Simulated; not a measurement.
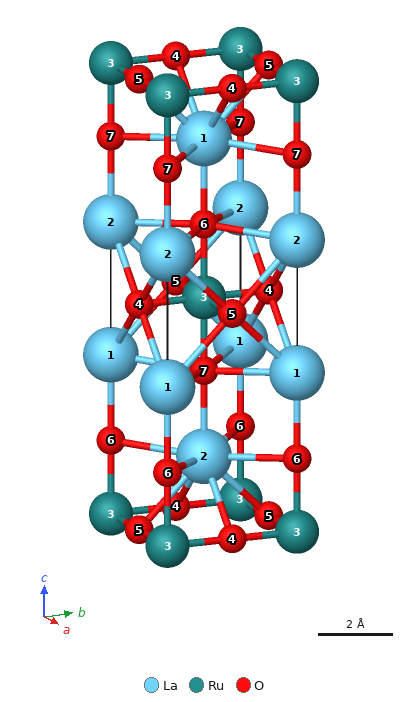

Fig. 1: The structure as given in the input (ball-and-stick view of the cell 2 times as large as that of the calculation, set on its symmetry axes, seen slightly off an axis; atoms are numbered from 1 in the order of the input).

Run report: La2RuO4, single-point calculation

The run: single-point calculation of La2RuO4 (I4/mmm, 7 atoms in the cell). Method and program: DFT, r2SCAN, plane waves, PAW, no spin polarisation.

The structure is a generated one, with these elements put on the sites of a known structure type; it need not be a known phase. Figures and captions count atoms from 1; the log counts them from 0 in places.

### The input
```yaml
crystal:
  lattice:
    - [0.0, 3.8536, 0.0]
    - [3.8536, 0.0, 0.0]
    - [1.9267995, 1.9267995, -6.34132645]
  atoms:
    - { symbol: La, position: [0.3526, 0.3526, 0.2948] }
    - { symbol: La, position: [0.6474, 0.6474, 0.7052] }
    - { symbol: Ru, position: [0.0, 0.0, 0.0] }
    - { symbol: O, position: [0.5, 0.0, 0.0] }
    - { symbol: O, position: [0.0, 0.5, 0.0] }
    - { symbol: O, position: [0.1625, 0.1625, 0.675] }
    - { symbol: O, position: [0.8375, 0.8375, 0.325] }
  symmetry: { tolerance: 0.0003 }
kpoints:
  mp_grid: { grid: [5, 5, 5], shift: [0, 0, 0] }
magnetization:
  spin_polarized: false
scf:
  occupations: { method: cold, width: 0.2 }
  lower_state_search: light
hamiltonian:
  pseudopotentials: { kind: paw }
  xc: r2scan
basis:
  ecutwfc: 500
output:
  forces: true
  stress: true
  eigenvalues: true
  write_density: true
  write_potential: true
  elf: true
  volumetric_format: npy
```

Launch command:
```bash
dft run input.yaml --threads 1 --pin off --max-ram 2560MiB --backend cpu --events-out ev --progress --plain --runs-dir out
```

### The program's output
```
Warning: crystal.lattice misses the space group found at crystal.symmetry.tolerance 3.0e-4 in a digit that the deck types, which is why this is a warning: making the lattice exact moves one of its numbers by a whole unit of that number's last typed decimal, or more. The operation that it misses by the most changes a squared length by the fraction 2.23e-7. The run uses the lattice that is a stretch of the typed one, with no rotation, onto the one that keeps every operation to a double's rounding (on a very oblique basis the stretch itself rounds by more); the deck's lattice vector that moved farthest moved by 3.85e-7 Å. To run the lattice as typed, set crystal.symmetry.tolerance under 1.57e-7, the least fraction by which an operation that the lattice misses changes a squared length (the same key also sets how far an atom may lie from its image, so lowering it can lose operations that the atoms keep only within it), or set crystal.symmetry.detect: false (a key that needs symmetry detection or time reversal refuses this as the deck is read). crystal.lattice made exact, in Å and degrees: [[-2.994721429588193e-15, 3.853599999999997, -1.5192405056202415e-7], [3.853599999999997, -2.994721429588193e-15, -1.5192405056202402e-7], [1.9267997499999971, 1.9267997499999971, -6.341326601924081]]. Pasted over the deck's crystal.lattice, beside positions in fractional coordinates, it runs the same cell (given as lengths and angles, that cell in the form's own orientation, a rigid turn of the misfit's size from the one run here, for which a checkpoint.post_process_only pass over this run's state can be refused: where this run relaxes nothing, give such a pass this deck's own crystal.lattice, as typed; behind a relaxation, as crystal.lattice, the state's own cell, identity.cell in its checkpoint.json), and a matrix so pasted ends this notice, except on a very skew basis of the lattice, where the rounding of the pasted numbers themselves can read as a misfit: the cell is then moved again, and that move is told again. The lattice as run is in this notice's lattice.as_run_ang field (Run.prep()["deck_notices"] in Python, the deck_notice line of an events file, deck_notices of dft run --dry-run=json, or deck_notices in record.json in the deck's checkpoint.write directory).
Engine: dft, aarch64-unknown-linux-gnu
Pseudopotentials: kind: paw
Pseudopotential: La, paw, valence charge 11, recommended cutoff 500 eV (meta_gga), La.paw
Pseudopotential: Ru, paw, valence charge 16, recommended cutoff 500 eV (meta_gga), Ru.paw
Pseudopotential: O, paw, valence charge 6, recommended cutoff 500 eV (meta_gga), O.paw
Functional definition: r2SCAN
  parameter k0 = 0.174
  parameter k1 = 0.065
  parameter a1 = 4.9479
  exchange = r2scan_x(k0 = k0, k1 = k1, a1 = a1)
  correlation = r2scan_c
Crystal: 7 atoms, lattice volume = 94.170 Å³
Basis set: ecut = 500 eV, 2347 PW (Γ), exchange–correlation on 120×120×216 points (64 copies of the dense FFT grid, shifted against one another)
Bands: 38, of which v1, the nominal top of the filled ones, is band 31 counted from 1 (30 counted from 0)
Symmetry: 16 space group operations
Space group: I4/mmm (ITA 139), of the structure as read, at distance tolerance 1.4e-3 Å
k-points: 18 of 125
Non-local potential: La, projectors of the file, l = 0: 3, l = 1: 2, l = 2: 2, l = 3: 3
Non-local potential: Ru, projectors of the file, l = 0: 3, l = 1: 2, l = 2: 2, l = 3: 1
Non-local potential: O, projectors of the file, l = 0: 2, l = 1: 2, l = 2: 1
PAW form: soft (Blöchl's): semilocal exchange-correlation on the pseudo side does not see the compensation charge
PAW frozen core: La, regenerated for the run's functional (the file was generated under x = pbe(κ = 0.804, μ = 0.2195149727645171), c = pbe(β = 0.06672455060314922))
PAW frozen core: Ru, regenerated for the run's functional (the file was generated under x = pbe(κ = 0.804, μ = 0.2195149727645171), c = pbe(β = 0.06672455060314922))
PAW frozen core: O, regenerated for the run's functional (the file was generated under x = pbe(κ = 0.804, μ = 0.2195149727645171), c = pbe(β = 0.06672455060314922))
PAW one-centre angular grid: La, 974 points (default); XC on 160 Gauss nodes
PAW one-centre angular grid: Ru, 590 points (default); XC on 160 Gauss nodes
PAW one-centre angular grid: O, 302 points (default); XC on 160 Gauss nodes
Initial density: superposition of atomic densities (neutral atoms: chi_scale 0, normalization atom), corrected by the library's trained network
Initial wavefunctions: pseudopotential atomic-orbital guess
Functional: x = r2scan, c = r2scan; τ floored in thin density (d = 2e-4 eV/Å³)
SCF iter   1: F=—  HF=-20701.717672 eV  |F-HF|=—  |Δ(HF+E_count)|=         —  Δρ=2.37e-2  dr2=1.24e0  dr2_τ=4.66e-1  ethr=1.77e-3  ⟨swp⟩=5.2  Hψ=2547  notcnv=0
preconditioner: auto → Kerker (q_TF=auto, 2.545 Å⁻¹)  [metal: Δε(μ)=0.079 eV  Ē_g=12.742 eV  σ=0.200 eV  W_gap=0.25  n_scr=32 (ndim 8)  ℏωp=27.1 eV  f_vac=0.000  D(μ)=0.81/eV (n_scr^D=2)]
SCF iter   2: F=—  HF=-20701.820832 eV  |F-HF|=—  |Δ(HF+E_count)|=   1.03e-1  S|Δr|=    0.00e0  Δρ=8.93e-3  dr2=1.19e-1  dr2_τ=1.78e-2  ethr=1.77e-3  ⟨swp⟩=3.7  Hψ=1217  notcnv=0  defer=33
preconditioner: auto → Resta (q_TF=auto, 2.545 Å⁻¹)  ε∞=5.7  [insulator: Δε(μ)=0.265 eV  Ē_g=12.461 eV  σ=0.200 eV  W_gap=0.68  n_scr=32 (ndim 8)  ℏωp=27.1 eV  f_vac=0.000  D(μ)=2.12/eV (n_scr^D=12)  ε∞_Penn≈5.7]
SCF iter   3: F=—  HF=-20701.807867 eV  |F-HF|=—  |Δ(HF+E_count)|=   1.30e-2  S|Δr|=    0.00e0  Δρ=4.49e-3  dr2=1.37e-2  dr2_τ=2.08e-3  ethr=1.92e-4  ⟨swp⟩=2.8  Hψ=1138  notcnv=0  defer=33
SCF iter   4: F=—  HF=-20701.807020 eV  |F-HF|=—  |Δ(HF+E_count)|=   8.48e-4  S|Δr|=    0.00e0  Δρ=2.15e-3  dr2=4.94e-3  dr2_τ=8.38e-4  ethr=2.22e-5  ⟨swp⟩=2.1  Hψ=1181  notcnv=0  defer=32
SCF iter   5: F=—  HF=-20701.806403 eV  |F-HF|=—  |Δ(HF+E_count)|=   6.16e-4  S|Δr|=    0.00e0  Δρ=5.79e-4  dr2=4.91e-4  dr2_τ=2.93e-5  ethr=7.96e-6  ⟨swp⟩=2.0  Hψ=1096  notcnv=0  defer=32
SCF iter   6: F=—  HF=-20701.806466 eV  |F-HF|=—  |Δ(HF+E_count)|=   6.29e-5  S|Δr|=    0.00e0  Δρ=3.58e-4  dr2=2.25e-4  dr2_τ=8.41e-6  ethr=7.91e-7  ⟨swp⟩=2.0  Hψ=1024  notcnv=0  defer=32
SCF iter   7: F=—  HF=-20701.806451 eV  |F-HF|=—  |Δ(HF+E_count)|=   1.49e-5  S|Δr|=    0.00e0  Δρ=8.32e-5  dr2=7.64e-6  dr2_τ=6.43e-7  ethr=3.63e-7  ⟨swp⟩=2.0  Hψ=779  notcnv=0  defer=32
SCF iter   8: F=—  HF=-20701.806446 eV  |F-HF|=—  |Δ(HF+E_count)|=   5.15e-6  S|Δr|=    0.00e0  Δρ=3.28e-5  dr2=1.95e-6  dr2_τ=1.30e-7  ethr=1.23e-8  ⟨swp⟩=2.0  Hψ=1232  notcnv=0  defer=32
SCF iter   9: F=-20701.806446 eV  HF=-20701.806446 eV  |F-HF|=3.22e-9  |Δ(HF+E_count)|=   7.85e-8  S|Δr|=    0.00e0  Δρ=8.87e-6  dr2=8.07e-8  dr2_τ=9.17e-9  ethr=1.61e-10  ⟨swp⟩=18.5  Hψ=6234  notcnv=0
SCF 1 converged in 9 iterations: F = -20701.806446 eV  dr2 = 8.07e-8
  greatest PAW one-centre occupation: 0.998 electrons in one spin orbital (limit 2), on the Ru atom at site 2 (counted from 0), in its partial waves of l = 1
SCF converged after 9 iterations
Stability not checked: this state was not tested for a lower state beside it, because cold or Methfessel-Paxton smearing, or corrected tetrahedra, fill the levels in a way that the test cannot read (fill_not_monotonic; see scf.lower_state_search)
Free energy (F): -20701.806446 eV
Harris-Foulkes:  -20701.806446 eV  (|F-HF|=3.22e-9)
Internal energy: -20701.843910 eV  (E = F + TS)
E sigma→0 (E₀):  -20701.818934 eV
Entropy (-TS):   0.037463 eV (5.352 meV/atom)
Fermi energy:    16.022316 eV
--- Per-component energies (eV) ---
  E_band       = -101.206169
  E_kinetic    = 1612.465892
  E_local      = -4221.901372  (includes V_loc(G=0)·N_el)
  E_nonlocal   = 729.718533
  E_hartree    = 1618.770904
  E_xc         = -745.568042
  E_vxc        = -1012.857804  (∫ρ·V_xc dr)
  E_paw        = -14998.653038  (= ΣΔE_a)
  E_vpaw       = -507.044979  (= ΣTr[D̂ρ^β])
  E_aug_tail   = 0.004404  (compensation charges beyond the density's cutoff)
  E_vtau       = 60.876399  (kinetic-family band-sum trace: ∫τ·v_τ [+ j·A + Jᵃ·Aᵃ] dr)
  E_ewald      = -4696.379496
  E_core_change = -0.301694  (= ΣΔE_core)
  E_smearing   = 0.037463  (= −TS)
  E_closure    = -0.000000  (closes the sum)
  Σ components = -20701.806446   (vs F -20701.806446, Δ=0.00e0)
--- Forces (eV/Å), atoms counted from 1 ---
  atom   1  La     0.00000007     0.00000007     1.76118760
  atom   2  La    -0.00000007    -0.00000007    -1.76118760
  atom   3  Ru    -0.00000000    -0.00000000     0.00000000
  atom   4  O      0.00000000    -0.00000000     0.00000000
  atom   5  O      0.00000000     0.00000000     0.00000000
  atom   6  O      0.00000005     0.00000005     1.27645525
  atom   7  O     -0.00000005    -0.00000005    -1.27645525
  max |Σ_I F_I| component: 0.00e0 eV/Å
--- Stress (GPa, compression-positive) ---
       12.802331      -0.000000      -0.000001
       -0.000000      12.802331      -0.000001
       -0.000001      -0.000001      -4.358779
  P = ⅓ Tr σ = 7.0820 GPa (70.820 kbar)
--- Band table (eV; the first three rows and the last of 18) ---
  k-point 0: bands = ["-59.4599", "-28.8486", "-28.8486", "-28.7117", "-18.6294", "-18.4010", "-6.3248", "-5.2905", "-5.2785", "-5.0922", "-1.7684", "-1.7684", "-1.5265", "-1.5265", "-1.2708", "-1.2123", "9.1431", "9.3962", "9.5495", "9.5495", "10.1877", "10.4277", "10.4277", "10.7999", "10.7999", "11.7370", "11.8456", "11.8456", "13.1039", "13.7831", "13.7831", "15.4919", "16.7193", "17.0526", "17.1517", "17.1571", "17.8117", "17.8243"]
  k-point 1: bands = ["-59.4599", "-28.8486", "-28.8486", "-28.7118", "-18.6141", "-18.4171", "-6.3429", "-5.3312", "-5.2786", "-4.9939", "-1.7964", "-1.7964", "-1.5190", "-1.4952", "-1.4952", "-1.0167", "9.0144", "9.5444", "9.5444", "9.7384", "10.2121", "10.4066", "10.4066", "10.7085", "10.7085", "11.4361", "11.8798", "11.8798", "13.1051", "13.9563", "13.9563", "15.1748", "16.9248", "17.1497", "17.3184", "17.3436", "17.7195", "17.8194"]
  k-point 2: bands = ["-59.4599", "-28.8486", "-28.8486", "-28.7118", "-18.5820", "-18.4505", "-6.3870", "-5.2787", "-5.2189", "-5.0109", "-1.8322", "-1.8322", "-1.6618", "-1.4540", "-1.4540", "-0.9467", "9.0191", "9.5447", "9.5447", "10.0941", "10.2530", "10.3159", "10.3159", "10.6262", "10.6262", "11.0098", "11.9390", "11.9390", "13.1070", "14.2196", "14.2196", "14.8200", "16.9943", "17.2306", "17.2482", "17.7225", "17.7460", "17.8125"]
  k-point 17: bands = ["-59.4592", "-28.8821", "-28.8820", "-28.7074", "-18.4293", "-18.3727", "-5.5067", "-5.2280", "-5.1881", "-5.1076", "-2.4298", "-1.8923", "-1.8432", "-1.6419", "-1.4629", "-1.2612", "7.3180", "7.3720", "7.7963", "8.7727", "9.0852", "9.4156", "10.4461", "10.5961", "10.8281", "11.0028", "11.4525", "11.9937", "15.8143", "15.9167", "16.3252", "16.6525", "17.3430", "17.7752", "17.8276", "17.8718", "17.9201", "17.9845"]
```

### File rho_z.tsv
```
# z_ang	rho[e/angstrom^3]
# format = dft-planar-average/11
# lattice	-0.000000000	3.853600000	-0.000000152
# lattice	3.853600000	-0.000000000	-0.000000152
# lattice	1.926799750	1.926799750	-6.341326602
# sites	7
# site	57	1.926799926	1.926799926	-1.869423189
# site	57	3.853599824	3.853599824	-4.471903716
# site	44	0.000000000	0.000000000	-0.000000000
# site	8	-0.000000000	1.926800000	-0.000000076
# site	8	1.926800000	-0.000000000	-0.000000076
# site	8	1.926799831	1.926799831	-4.280395506
# site	8	3.853599919	3.853599919	-2.060931400
0.000000	1.799184e0
0.127815	1.752953e0
0.255629	1.596001e0
0.383444	1.322590e0
0.511259	9.926388e-1
0.639074	6.953358e-1
0.766888	4.831716e-1
0.894703	3.608987e-1
1.022518	3.124863e-1
1.150333	3.155389e-1
1.278147	3.504071e-1
1.405962	4.041582e-1
1.533777	4.691483e-1
1.661591	5.461958e-1
1.789406	6.371657e-1
1.917221	7.330122e-1
2.045036	8.139657e-1
2.172850	8.592691e-1
2.300665	8.548714e-1
2.428480	7.958077e-1
2.556295	6.896689e-1
2.684109	5.570681e-1
2.811924	4.245184e-1
2.939739	3.122234e-1
3.067553	2.274442e-1
3.195368	1.698072e-1
3.323183	1.370849e-1
3.450998	1.266130e-1
3.578812	1.370849e-1
3.706627	1.698072e-1
3.834442	2.274442e-1
3.962256	3.122234e-1
4.090071	4.245184e-1
4.217886	5.570681e-1
4.345701	6.896689e-1
4.473515	7.958077e-1
4.601330	8.548714e-1
4.729145	8.592691e-1
4.856960	8.139657e-1
4.984774	7.330122e-1
5.112589	6.371657e-1
5.240404	5.461958e-1
5.368218	4.691483e-1
5.496033	4.041582e-1
5.623848	3.504071e-1
5.751663	3.155389e-1
5.879477	3.124863e-1
6.007292	3.608987e-1
6.135107	4.831716e-1
6.262922	6.953358e-1
6.390736	9.926388e-1
6.518551	1.322590e0
6.646366	1.596001e0
6.774180	1.752953e0
```

### File v_z.tsv
```
# z_ang	v_es[eV]	v_tot[eV]
# format = dft-planar-average/11
# xc	r2scan
# density_cutoff_ev	2000
# datasets	La=:simpson_from_first_knot:soft:shift=0	Ru=:simpson_from_first_knot:soft:shift=0	O=:simpson_from_first_knot:soft:shift=0
# lattice	-0.000000000	3.853600000	-0.000000152
# lattice	3.853600000	-0.000000000	-0.000000152
# lattice	1.926799750	1.926799750	-6.341326602
# sites	7
# site	57	1.926799926	1.926799926	-1.869423189
# site	57	3.853599824	3.853599824	-4.471903716
# site	44	0.000000000	0.000000000	-0.000000000
# site	8	-0.000000000	1.926800000	-0.000000076
# site	8	1.926800000	-0.000000000	-0.000000076
# site	8	1.926799831	1.926799831	-4.280395506
# site	8	3.853599919	3.853599919	-2.060931400
0.000000	-4.265309e0	-2.052737e1
0.127815	-3.513228e0	-1.976981e1
0.255629	-1.443851e0	-1.749366e1
0.383444	1.488966e0	-1.398350e1
0.511259	4.813128e0	-9.617686e0
0.639074	8.134598e0	-5.025341e0
0.766888	1.061181e1	-1.326055e0
0.894703	1.161306e1	6.886381e-1
1.022518	1.152484e1	1.096812e0
1.150333	1.065327e1	3.326655e-1
1.278147	9.305213e0	-1.293307e0
1.405962	7.852384e0	-3.286087e0
1.533777	6.315545e0	-5.368477e0
1.661591	4.743416e0	-7.525527e0
1.789406	3.472565e0	-9.354276e0
1.917221	2.565749e0	-1.076451e1
2.045036	1.929932e0	-1.170714e1
2.172850	1.605939e0	-1.216297e1
2.300665	1.754185e0	-1.200689e1
2.428480	2.535682e0	-1.101276e1
2.556295	3.984619e0	-9.130511e0
2.684109	5.978658e0	-6.400612e0
2.811924	8.302472e0	-3.081678e0
2.939739	1.056688e1	3.315933e-1
3.067553	1.219423e1	3.092225e0
3.195368	1.310055e1	5.018863e0
3.323183	1.360590e1	5.972941e0
3.450998	1.376320e1	6.095124e0
3.578812	1.360590e1	5.972941e0
3.706627	1.310055e1	5.018863e0
3.834442	1.219423e1	3.092225e0
3.962256	1.056688e1	3.315933e-1
4.090071	8.302472e0	-3.081678e0
4.217886	5.978658e0	-6.400612e0
4.345701	3.984619e0	-9.130511e0
4.473515	2.535682e0	-1.101276e1
4.601330	1.754185e0	-1.200689e1
4.729145	1.605939e0	-1.216297e1
4.856960	1.929932e0	-1.170714e1
4.984774	2.565749e0	-1.076451e1
5.112589	3.472565e0	-9.354276e0
5.240404	4.743416e0	-7.525527e0
5.368218	6.315545e0	-5.368477e0
5.496033	7.852384e0	-3.286087e0
5.623848	9.305213e0	-1.293307e0
5.751663	1.065327e1	3.326655e-1
5.879477	1.152484e1	1.096812e0
6.007292	1.161306e1	6.886381e-1
6.135107	1.061181e1	-1.326055e0
6.262922	8.134598e0	-5.025341e0
6.390736	4.813128e0	-9.617686e0
6.518551	1.488966e0	-1.398350e1
6.646366	-1.443851e0	-1.749366e1
6.774180	-3.513228e0	-1.976981e1
```

### Results in brief

| quantity | value |
| --- | --- |
| outcome | converged |
| space group (tolerance 0.01 Å) | I4/mmm (139) |
| electrons treated | 62 |
| free energy | −20701.8064 eV |
| Fermi energy | 16.022 eV |
| pressure | 7.08 GPa |
| largest force (length of the vector) | 1.761 eV/Å |
| hardware | 1 thread of an Arm (aarch64) CPU, shared host |
| wall time | 13 s |
| peak memory | 0.6 GiB |

### Notes

Settings chosen away from the usual ones: scf.occupations.method set to cold (from fermi_dirac); scf.occupations.width set to 0.2; scf.lower_state_search set to light. These settings are looser than, or depart from, a standard set-up, so the numbers are not reference values for this system. The program warns: the structure was made exactly symmetric.
